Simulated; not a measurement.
**Chromium, beta-Sn type under PBE: ground state and equation of state**

The plan for chromium in the beta-Sn type structure: relax it, solve it on a dense k-mesh, switch on spin-orbit coupling, then scale the cell to 7 volumes from 88 to 112 % of the relaxed one and try a fit of the equation of state. The start is ferromagnetic. The k-meshes are 14×14×10 for the relaxation; 25×25×13 for the dense run; 15×15×8 for spin-orbit coupling; 17×17×9 for the volumes.

Program: an electronic-structure code. Level of theory: DFT PBE, plane waves (420 eV) with PAW, scalar-relativistic. These are calculated values, not measurements.

## (1) The starting structure

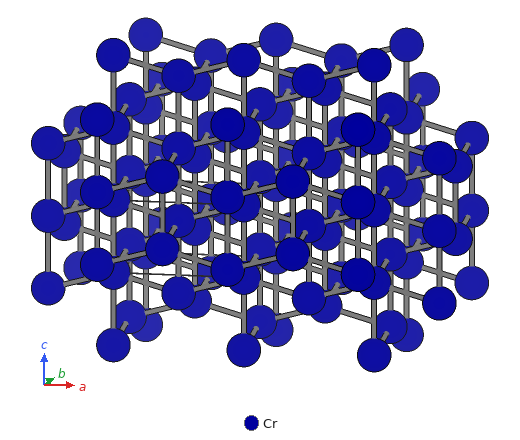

Start, viewed slightly off an axis; chromium blue. 2×1×2 conventional cells are drawn; the run uses a primitive one. Any atoms on the faces are drawn again on the opposite ones, and bonded neighbours outside are added.

As a file:

```
Cr
1.0
    -2.25922    2.25922    1.23354
     2.25922   -2.25922    1.23354
     2.25922    2.25922   -1.23354
Cr
2
Direct
  0.00000 0.00000 0.00000
  0.75000 0.25000 0.50000
```

The atoms start with moments of +1.5 ×2 μB.

## (2) Relaxation of the cell

input.yaml

```yaml
crystal:
  lattice:
    - [-2.2592229202, 2.2592229202, 1.2335357144]
    - [2.2592229202, -2.2592229202, 1.2335357144]
    - [2.2592229202, 2.2592229202, -1.2335357144]
  atoms:
    - { symbol: Cr, position: [0.0, 0.0, 0.0], spin: 1.5 }
    - { symbol: Cr, position: [0.75, 0.25, 0.5], spin: 1.5 }
hamiltonian:
  xc: pbe
  pseudopotentials:
    kind: paw
    paw:
      Cr: "pseudopotentials/Cr.paw"
basis:
  ecutwfc: 420
  fft_grid_basis: typed
kpoints:
  mp_grid: { grid: [14, 14, 10], shift: [0, 0, 0] }
magnetization:
  spin_polarized: true
scf:
  occupations: { method: fermi_dirac, width: 0.05 }
relax:
  max_steps: 60
  f_tol: 0.01
  cell: {}
output:
  write_density: true
  write_potential: true
  elf: true
  volumetric_format: npy
```

The run is started by

```console
> dft run input.yaml --threads 1 --pin off --max-ram 3584MiB --backend cpu --events-out ev --progress --plain --runs-dir out
```

The log of the run:

```text
Warning: crystal.symmetry: narrowed to the stabiliser of the k-point mesh — unitary ops 16 → 4; excluded 12 operations that carry a point of the 14×14×10 mesh (shift [0, 0, 0]) off the mesh (the run samples exactly the mesh kpoints.mp_grid names, as under crystal.symmetry.detect: false, and its converged state has the mesh's symmetry, not the crystal's; ε∞, the Born charges and the force constants of a linear response (`dielectric:` by the response, `phonons.method: dfpt`) are averaged over those of the crystal's operations that the state keeps within a tolerance, where `mesh_tensors`, `unaveraged_element` or `gamma_mean_max_change_ev_ang2` stands beside them; a row that `dielectric.field_direction` solves alone is averaged likewise, with nothing beside; a Γ-centred mesh of equal divisions is mapped onto itself by every operation and keeps the whole group, as does a half-shifted one under kpoints.further_shifts: images)
Engine: dft, x86_64-unknown-linux-gnu
Pseudopotentials: kind: paw
Pseudopotential: Cr, paw, valence charge 14, recommended cutoff 420 eV (normal), <dir>
Functional definition: PBE
  parameter kappa = 0.804
  parameter beta = 0.06672455060314922
  exchange = pbe_x(kappa = kappa, mu = beta*pi^2/3)
  correlation = pbe_c(beta = beta)
Crystal: 2 atoms, lattice volume = 25.184 Å³
Basis set: ecut = 420 eV, 501 PW (Γ), exchange–correlation on 48×48×48 points (8 copies of the dense FFT grid, shifted against one another)
Bands: 20, of which v1, the nominal top of the filled ones, is band 14 counted from 1 (13 counted from 0)
Symmetry: 4 space group operations
k-points: 534 of 1960
Non-local potential: Cr, projectors of the file, l = 0: 3, l = 1: 2, l = 2: 3, l = 3: 1
PAW form: soft (Blöchl's): semilocal exchange-correlation on the pseudo side does not see the compensation charge
PAW one-centre angular grid: Cr, 590 points (default); XC on 64 Gauss nodes
Initial density: superposition of atomic densities (chi_scale 0.1, normalization cell)
Starting moments: Σ|m| = 3 μB on 2 of 2 sites
Initial wavefunctions: pseudopotential atomic-orbital guess
Functional: x = pbe(κ = 0.804, μ = 0.2195149727645171), c = pbe(β = 0.06672455060314922)
SCF iter   1: F=—  HF=-6756.931143 eV  |F-HF|=—  |Δ(HF+E_count)|=         —  Δρ=1.34e-1 (↑1.34e-1 ↓6.62e-2)  dr2=7.73e0  dr2_m=4.54e-1  M=1.795 μB ∫|m|=1.795 μB  β_m=0.30  ethr=3.10e-3  ⟨swp⟩=3.5  Hψ=75177  notcnv=0
Mixer restart at iter 1: flushing history
preconditioner: auto → none  [metal: Δε(μ)=0.002 eV  Ē_g=5.406 eV  σ=0.050 eV  W_gap=0.01  n_scr=4 (ndim 8)  ℏωp=25.6 eV  f_vac=0.000  D(μ)=2.60/eV (n_scr^D=36)  sad-step TF]
SCF iter   2: F=—  HF=-6754.440871 eV  |F-HF|=—  |Δ(HF+E_count)|=    2.49e0  Δρ=7.77e-2 (↑7.77e-2 ↓3.74e-2)  dr2=2.40e0  dr2_m=2.33e-1  M=1.704 μB ∫|m|=1.707 μB  β_m=0.47  ethr=3.10e-3  ⟨swp⟩=2.3  Hψ=46610  notcnv=0  defer=610
SCF iter   3: F=—  HF=-6753.717990 eV  |F-HF|=—  |Δ(HF+E_count)|=   7.23e-1  Δρ=2.30e-2 (↑2.12e-2 ↓2.30e-2)  dr2=4.71e-2  dr2_m=8.30e-2  M=1.392 μB ∫|m|=1.402 μB  β_m=0.73  ethr=3.10e-3  ⟨swp⟩=2.4  Hψ=40054  notcnv=0  defer=610
SCF iter   4: F=—  HF=-6754.044688 eV  |F-HF|=—  |Δ(HF+E_count)|=         —  Δρ=4.18e-2 (↑4.18e-2 ↓3.55e-2)  dr2=8.33e-3  dr2_m=3.43e-1  M=0.396 μB ∫|m|=0.420 μB  β_m=0.73  ethr=1.68e-4  ⟨swp⟩=2.5  Hψ=49564  notcnv=0  defer=380
Mixer restart at iter 4: flushing history
SCF iter   5: F=—  HF=-6754.016500 eV  |F-HF|=—  |Δ(HF+E_count)|=   2.82e-2  Δρ=2.35e-2 (↑1.39e-2 ↓2.35e-2)  dr2=2.17e-2  dr2_m=7.92e-2  M=0.227 μB ∫|m|=0.244 μB  β_m=0.87  ethr=2.97e-5  ⟨swp⟩=2.2  Hψ=42660  notcnv=0  defer=380
SCF iter   6: F=—  HF=-6754.090965 eV  |F-HF|=—  |Δ(HF+E_count)|=   7.45e-2  Δρ=2.18e-2 (↑2.18e-2 ↓1.38e-2)  dr2=2.28e-1  dr2_m=4.55e-3  M=0.056 μB ∫|m|=0.063 μB  β_m=0.62  ethr=2.97e-5  ⟨swp⟩=3.1  Hψ=51423  notcnv=0  defer=243
SCF iter   7: F=—  HF=-6754.004919 eV  |F-HF|=—  |Δ(HF+E_count)|=   8.60e-2  Δρ=1.42e-3 (↑1.42e-3 ↓1.15e-3)  dr2=6.14e-5  dr2_m=3.68e-4  M=0.028 μB ∫|m|=0.034 μB  β_m=0.81  ethr=2.97e-5  ⟨swp⟩=2.4  Hψ=51080  notcnv=0  defer=131
SCF iter   8: F=—  HF=-6754.005085 eV  |F-HF|=—  |Δ(HF+E_count)|=   1.66e-4  Δρ=1.78e-4 (↑1.52e-4 ↓1.78e-4)  dr2=1.28e-6  dr2_m=5.82e-6  M=0.002 μB ∫|m|=0.003 μB  β_m=0.90  ethr=2.19e-7  ⟨swp⟩=2.0  Hψ=38600  notcnv=0  defer=128
SCF iter   9: F=—  HF=-6754.005092 eV  |F-HF|=—  |Δ(HF+E_count)|=   7.45e-6  Δρ=2.93e-5 (↑2.93e-5 ↓2.39e-5)  dr2=9.85e-8  dr2_m=1.27e-7  M=0.000 μB ∫|m|=0.000 μB  β_m=0.95  ethr=4.58e-9  ⟨swp⟩=2.1  Hψ=37158  notcnv=0  defer=128
SCF iter  10: F=—  HF=-6754.005092 eV  |F-HF|=—  |Δ(HF+E_count)|=   1.04e-7  Δρ=6.30e-6 (↑6.30e-6 ↓3.93e-6)  dr2=1.33e-8  dr2_m=1.82e-9  M=0.000 μB ∫|m|=0.000 μB  β_m=0.91  ethr=3.52e-10  ⟨swp⟩=2.0  Hψ=36487  notcnv=0  defer=128
SCF iter  11: F=—  HF=-6754.005092 eV  |F-HF|=—  |Δ(HF+E_count)|=  5.89e-10  Δρ=1.61e-6 (↑1.40e-6 ↓1.61e-6)  dr2=1.09e-9  dr2_m=3.94e-10  M=0.000 μB ∫|m|=0.000 μB  β_m=0.84  ethr=4.74e-11  ⟨swp⟩=2.4  Hψ=34595  notcnv=0  defer=128
SCF iter  12: F=—  HF=-6754.005092 eV  |F-HF|=—  |Δ(HF+E_count)|=  1.76e-10  Δρ=6.32e-7 (↑5.86e-7 ↓6.32e-7)  dr2=1.92e-10  dr2_m=6.22e-11  M=0.000 μB ∫|m|=0.000 μB  β_m=0.75  ethr=3.89e-12  ⟨swp⟩=2.0  Hψ=28339  notcnv=0  defer=128
SCF iter  13: F=-6754.005092 eV  HF=-6754.005092 eV  |F-HF|=9.09e-13  |Δ(HF+E_count)|=  2.09e-11  Δρ=1.04e-7 (↑9.87e-8 ↓1.04e-7)  dr2=8.69e-13  dr2_m=1.93e-12  M=0.000 μB ∫|m|=0.000 μB  ethr=1.00e-12  ⟨swp⟩=3.1  Hψ=83865  notcnv=0
WARN: the starting moments were not kept: the SCF closed with an absolute magnetisation of 1.8e-6 μB, where they sum to 3 μB in size (2 sites). That is at most 0.1 of that sum. Measured as dr2_m measures the in/out step, that magnetisation stands 4.0e-13 eV from none, at or under the dr2_threshold of 1.0e-7 eV: it is no larger than a step whose dr2_m would equal this threshold. The system may hold no moment; this SCF shows only that its start led to no more than that. To try another start: raise the starting moments (crystal.atoms[].spin, magnetization.per_species, magnetization.initial_magnetization, or on a non-collinear deck that types none of these the spinor_matrix: blocks that start its atoms; where the total moment is fixed, keep their sum and leave initial_magnetization as it is; typed ones take the place of any that the run laid by itself, positive ones on a crystal's lanthanoids without a Hubbard term where scf.initial_density.shell_occupations: [] is typed) or, if the notice of its spin-set hold's release reads "site moments contracting" or "site moments show no strong build", lengthen the hold (scf.mixing.spin_hold: { on: { confirm: 4 } }). Each may lead to a state that holds a moment. A second SCF, from the converged charge density, with the starting moments and any scf.initial_density.shell_occupations laid on it anew, would have followed, and was not run: the deck does not ask for one (magnetization.retry_lost_moments is false, the default). To let it run, set magnetization.retry_lost_moments: true and run the deck again, where that key's refused combinations let it; where memory then withholds it, that run's warning says so.
SCF 1 converged in 13 iterations: F = -6754.005092 eV  dr2 = 8.69e-13
relax step   1: F+E_penalty+E_count = -6754.00509248 eV  Δ(F+E_penalty+E_count) = +0.000e0 eV  max|allowed force component| = 1.248e-3 eV/Å  Δτ_max = 0.0000 Å  P = -3.992 GPa  Ω = 25.184 Å³  (13 SCF iters, accepted)
[... from here on, the SCF cycles and remarks between the steps are left out ...]
relax step   2: F+E_penalty+E_count = -6754.01135776 eV  Δ(F+E_penalty+E_count) = -6.265e-3 eV  max|allowed force component| = 1.289e-3 eV/Å  Δτ_max = 0.0001 Å  P = -1.067 GPa  Ω = 24.809 Å³  energy of the carried Pulay correction = +1.739e-4 eV  (8 SCF iters, dr2 threshold 2.00e-7 eV, accepted)
relax step   3: F+E_penalty+E_count = -6754.01194922 eV  Δ(F+E_penalty+E_count) = -5.915e-4 eV  max|allowed force component| = 6.169e-4 eV/Å  Δτ_max = 0.0001 Å  P = +0.067 GPa  Ω = 24.671 Å³  energy of the carried Pulay correction = +2.381e-4 eV  (7 SCF iters, dr2 threshold 2.00e-7 eV, accepted)
relax step   4: F+E_penalty+E_count = -6754.01206013 eV  Δ(F+E_penalty+E_count) = -1.109e-4 eV  max|allowed force component| = 8.607e-5 eV/Å  Δτ_max = 0.0000 Å  P = +0.099 GPa  Ω = 24.666 Å³  energy of the carried Pulay correction = +2.396e-4 eV  (6 SCF iters, dr2 threshold 2.00e-7 eV, accepted)
relax step   5: F+E_penalty+E_count = -6754.01290175 eV  Δ(F+E_penalty+E_count) = -8.416e-4 eV  max|allowed force component| = 5.928e-4 eV/Å  Δτ_max = 0.0000 Å  P = +0.189 GPa  Ω = 24.655 Å³  energy of the carried Pulay correction = +2.447e-4 eV  (7 SCF iters, dr2 threshold 2.00e-7 eV, accepted)
relax step   6: F+E_penalty+E_count = -6754.12280155 eV  Δ(F+E_penalty+E_count) = -1.099e-1 eV  max|allowed force component| = 1.165e-2 eV/Å  Δτ_max = 0.0003 Å  P = +1.589 GPa  Ω = 24.383 Å³  energy of the carried Pulay correction = +3.698e-4 eV  (9 SCF iters, dr2 threshold 2.00e-7 eV, accepted)
relax step   7: F+E_penalty+E_count = -6754.39837911 eV  Δ(F+E_penalty+E_count) = -2.756e-1 eV  max|allowed force component| = 4.725e-3 eV/Å  Δτ_max = 0.0003 Å  P = +2.791 GPa  Ω = 23.978 Å³  energy of the carried Pulay correction = +5.605e-4 eV  (10 SCF iters, dr2 threshold 2.00e-7 eV, accepted)
relax step   8: F+E_penalty+E_count = -6754.72469056 eV  Δ(F+E_penalty+E_count) = -3.263e-1 eV  max|allowed force component| = 4.022e-6 eV/Å  Δτ_max = 0.0002 Å  P = +2.576 GPa  Ω = 23.618 Å³  energy of the carried Pulay correction = +7.334e-4 eV  (9 SCF iters, dr2 threshold 2.00e-7 eV, accepted)
relax step   9: F+E_penalty+E_count = -6754.95140103 eV  Δ(F+E_penalty+E_count) = -2.267e-1 eV  max|allowed force component| = 6.767e-4 eV/Å  Δτ_max = 0.0005 Å  P = +3.683 GPa  Ω = 23.141 Å³  energy of the carried Pulay correction = +9.647e-4 eV  (10 SCF iters, dr2 threshold 2.00e-7 eV, accepted)
relax step  10: F+E_penalty+E_count = -6754.99636596 eV  Δ(F+E_penalty+E_count) = -4.496e-2 eV  max|allowed force component| = 2.128e-3 eV/Å  Δτ_max = 0.0001 Å  P = +0.525 GPa  Ω = 23.148 Å³  energy of the carried Pulay correction = +9.439e-4 eV  (9 SCF iters, dr2 threshold 2.00e-7 eV, accepted)
relax step  11: F+E_penalty+E_count = -6754.99673346 eV  Δ(F+E_penalty+E_count) = -3.675e-4 eV  max|allowed force component| = 8.987e-4 eV/Å  Δτ_max = 0.0006 Å  P = -0.143 GPa  Ω = 23.220 Å³  energy of the carried Pulay correction = +9.114e-4 eV  (7 SCF iters, dr2 threshold 2.00e-7 eV, accepted)
relax step  12: F+E_penalty+E_count = -6754.99674800 eV  Δ(F+E_penalty+E_count) = -1.453e-5 eV  max|allowed force component| = 2.207e-4 eV/Å  Δτ_max = 0.0002 Å  P = +0.006 GPa  Ω = 23.206 Å³  energy of the carried Pulay correction = +9.180e-4 eV  (5 SCF iters, dr2 threshold 1.06e-7 eV, accepted)
relax step  13: F+E_penalty+E_count = -6755.06700856 eV  Δ(F+E_penalty+E_count) = -7.026e-2 eV  max|allowed force component| = 2.141e-5 eV/Å  Δτ_max = 0.0000 Å  P = +4.045 GPa  Ω = 23.206 Å³  stress off target by 1.10e1 GPa  SCF on the basis re-selected at this cell (its energy is not comparable with the rows above)  (9 SCF iters)
relax step  14: F+E_penalty+E_count = -6755.08875531 eV  Δ(F+E_penalty+E_count) = -2.175e-2 eV  max|allowed force component| = 3.621e-4 eV/Å  Δτ_max = 0.0001 Å  P = +0.537 GPa  Ω = 23.492 Å³  energy of the carried Pulay correction = -1.536e-4 eV  (10 SCF iters, dr2 threshold 2.00e-7 eV, accepted)
relax step  15: F+E_penalty+E_count = -6755.09048269 eV  Δ(F+E_penalty+E_count) = -1.727e-3 eV  max|allowed force component| = 1.885e-5 eV/Å  Δτ_max = 0.0002 Å  P = +0.070 GPa  Ω = 23.528 Å³  energy of the carried Pulay correction = -1.659e-4 eV  (7 SCF iters, dr2 threshold 2.00e-7 eV, accepted)
relax step  16: F+E_penalty+E_count = -6755.09050703 eV  Δ(F+E_penalty+E_count) = -2.434e-5 eV  max|allowed force component| = 1.093e-4 eV/Å  Δτ_max = 0.0000 Å  P = -0.007 GPa  Ω = 23.534 Å³  energy of the carried Pulay correction = -1.684e-4 eV  (6 SCF iters, dr2 threshold 2.00e-7 eV, accepted)
relax step  17: F+E_penalty+E_count = -6755.09080964 eV  Δ(F+E_penalty+E_count) = -3.026e-4 eV  max|allowed force component| = 1.072e-4 eV/Å  Δτ_max = 0.0000 Å  P = +0.019 GPa  Ω = 23.534 Å³  stress off target by 8.23e-2 GPa  SCF on the basis re-selected at this cell (its energy is not comparable with the rows above)  (7 SCF iters)
relax step  18: F+E_penalty+E_count = -6755.09081088 eV  Δ(F+E_penalty+E_count) = -1.239e-6 eV  max|allowed force component| = 5.971e-5 eV/Å  Δτ_max = 0.0000 Å  P = -0.001 GPa  Ω = 23.536 Å³  energy of the carried Pulay correction = -6.608e-7 eV  (5 SCF iters, dr2 threshold 1.69e-8 eV, accepted)
relax step  19: F+E_penalty+E_count = -6755.09081046 eV  Δ(F+E_penalty+E_count) = +4.143e-7 eV  max|allowed force component| = 6.057e-5 eV/Å  Δτ_max = 0.0000 Å  P = -0.001 GPa  Ω = 23.536 Å³  stress off target by 4.87e-3 GPa  SCF on the basis re-selected at this cell (its energy is not comparable with the rows above)  (5 SCF iters)
basis re-selected at this cell: Δ(F+E_penalty+E_count) = +4.143e-7 eV, ΔP = -0.000 GPa vs the last step (what re-selecting the basis moved, of the pressure what is left beyond the Pulay correction that the steps carried, after the strain that the cell walked since its last selection, with what the two solves' SCF thresholds leave and, on support functions, any second-order correction that the steps lacked; it is no measure of the basis error at this ecutwfc). This SCF's stress stands 4.87e-3 GPa from its target on what of the cell is left free (relax.cell.stress_tol is 5.00e-2 GPa) and its largest allowed force component is 6.06e-5 eV/Å (relax.f_tol is 1.00e-2 eV/Å): within both
SCF converged after 5 iterations
Magnetization: 0.0000 μB (14.0000 up, 14.0000 down)
Absolute magnetization: 0.0000 μB (∫|ρ↑−ρ↓|, with the PAW one-centre terms)
Spin contamination: 0.0000 ħ² per cell (⟨S²⟩ above its minimum at these occupations)
Per-site moments (μB) at R_I (Å): [(1.85575698619281e-8, 0.9855257917591753), (1.8557569768636506e-8, 0.9855257917591753)]
Free energy (F): -6755.090810 eV
Harris-Foulkes:  -6755.090810 eV  (|F-HF|=0.00e0)
Internal energy: -6755.077902 eV  (E = F + TS)
E sigma→0 (E₀):  -6755.084356 eV
Entropy (-TS):   -0.012909 eV (-6.454 meV/atom)
Fermi energy:    18.867821 eV
--- Per-component energies (eV) ---
  E_band       = -298.737179
  E_kinetic    = 687.122107
  E_local      = -2400.540938  (includes V_loc(G=0)·N_el)
  E_nonlocal   = 157.723834
  E_hartree    = 1046.894686
  E_xc         = -280.200369
  E_vxc        = -357.514846  (∫ρ·V_xc dr)
  E_paw        = -2390.125294  (= ΣΔE_a)
  E_vpaw       = -479.317544  (= ΣTr[D̂ρ^β])
  E_aug_tail   = 0.000762  (compensation charges beyond the density's cutoff)
  E_ewald      = -3575.952690
  E_smearing   = -0.012909  (= −TS)
  E_closure    = 0.000000  (closes the sum)
  Σ components = -6755.090810   (vs F -6755.090810, Δ=0.00e0)
--- Forces (eV/Å), atoms counted from 1 ---
  atom   1  Cr    -0.00006057     0.00006057     0.00000000
  atom   2  Cr     0.00006057    -0.00006057    -0.00000000
  max |Σ_I F_I| component: 0.00e0 eV/Å
--- Stress (GPa, compression-positive) ---
       -0.002596       0.002279      -0.000599
        0.002279      -0.002596      -0.000599
       -0.000599      -0.000599       0.002383
  P = ⅓ Tr σ = -0.0009 GPa (-0.009 kbar)
--- Band table (eV; the first three rows and the last of 1068) ---
  k-point 0 ↑: bands = ["-52.8097", "-52.5812", "-24.5169", "-23.9441", "-23.6842", "-23.5848", "-23.5800", "-23.5059", "11.2251", "14.7722", "17.1593", "17.3615", "18.1278", "19.3201", "19.6261", "19.6329", "20.2748", "20.4232", "20.4596", "21.5410"]
  k-point 1 ↑: bands = ["-52.8042", "-52.5869", "-24.4931", "-23.9391", "-23.6949", "-23.5804", "-23.5789", "-23.5317", "11.3354", "14.7693", "17.1589", "17.3435", "18.1729", "19.1996", "19.6418", "19.6948", "19.9745", "20.3625", "20.4904", "21.5050"]
  k-point 2 ↑: bands = ["-52.7882", "-52.6033", "-24.4236", "-23.9244", "-23.7216", "-23.6060", "-23.5756", "-23.5719", "11.6588", "14.7299", "17.1715", "17.3009", "18.3067", "18.9253", "19.2012", "19.7545", "19.7977", "20.1808", "20.5776", "21.4131"]
  k-point 533 ↓: bands = ["-52.6402", "-52.6402", "-24.4672", "-24.4672", "-23.7008", "-23.7008", "-23.6375", "-23.6375", "14.7313", "14.7313", "16.4552", "16.4552", "19.5094", "19.5094", "20.2161", "20.2161", "21.0920", "21.0920", "21.4185", "21.4185"]
--- Relaxed structure (16 steps of the walk, 16 accepted, 3 SCFs on fresh bases) ---
  F+E_penalty+E_count = -6755.09081046 eV   max|allowed force component| = 6.057e-5 eV/Å   (the final SCF, on the basis selected at the relaxed cell)
  cell:  # Å, volume = 23.5356 Å³
    - [-1.7325939069153702, 1.7324991017290576, 1.194576715402843]
    - [1.7324991017290576, -1.7325939069153702, 1.194576715402843]
    - [2.842978307231483, 2.842978307231483, -1.1947503512752145]
  atoms:
    - { symbol: Cr, position: [-2.966865074862502e-5, 2.9668650748625065e-5, 4.7433844676776864e-20] }
    - { symbol: Cr, position: [0.7500296686507486, 0.24997033134925123, 0.5] }
```

Run time: 15 min. Hardware: 1 thread of Intel Xeon Platinum 8259CL at 2.50GHz (Skylake/Cascade Lake), shared host; peak memory 0.84 GiB.

Step by step:

```csv
step,energy change (meV/atom),largest force (eV/Å),pressure (GPa),volume (Å³/atom)
1,0.00,0.0012,-3.99,12.592
2,-3.13,0.0013,-1.07,12.405
3,-3.43,0.0006,0.07,12.335
4,-3.48,0.0001,0.10,12.333
5,-3.90,0.0006,0.19,12.327
6,-58.85,0.0117,1.59,12.191
7,-196.64,0.0047,2.79,11.989
8,-359.80,0.0000,2.58,11.809
9,-473.15,0.0007,3.68,11.570
10,-495.64,0.0021,0.52,11.574
11,-495.82,0.0009,-0.14,11.610
12,-495.83,0.0002,0.01,11.603
13,-530.96,0.0000,4.04,11.603
14,-541.83,0.0004,0.54,11.746
15,-542.70,0.0000,0.07,11.764
16,-542.71,0.0001,-0.01,11.767
17,-542.86,0.0001,0.02,11.767
18,-542.86,0.0001,0.00,11.768
19,-542.86,0.0001,0.00,11.768
```

Steps that repeat a cell are solved on a basis chosen anew, so their changes of energy are no gain of the relaxation.

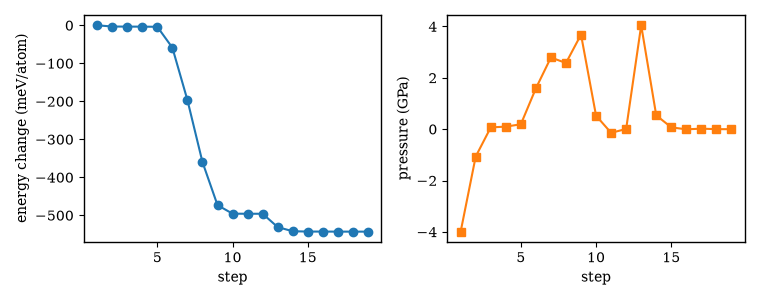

Energy and pressure over the accepted steps.

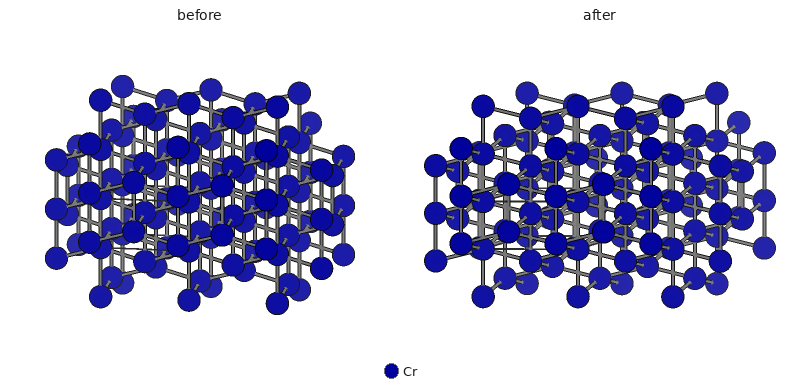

The structure before (left) and after (right), drawn at the same scale. The cells drawn are those of the first picture.

Changes in the cell that was computed:

|  | before | after | change |
| --- | --- | --- | --- |
| a (Å) | 3.425 | 2.726 | -20.4 % |
| b (Å) | 3.425 | 2.726 | -20.4 % |
| c (Å) | 3.425 | 4.194 | +22.5 % |
| α (°) | 97.45 | 97.17 | -0.3 % |
| β (°) | 97.45 | 97.17 | -0.3 % |
| γ (°) | 137.78 | 128.02 | -7.1 % |
| volume (Å³/atom) | 12.592 | 11.768 | -6.5 % |
| shortest distance (Å) | 2.342 | 2.389 | +2.0 % |
| space group (spins left aside) | I4_1/amd | Fddd | changed |

(Continued in part 2 of 3.)
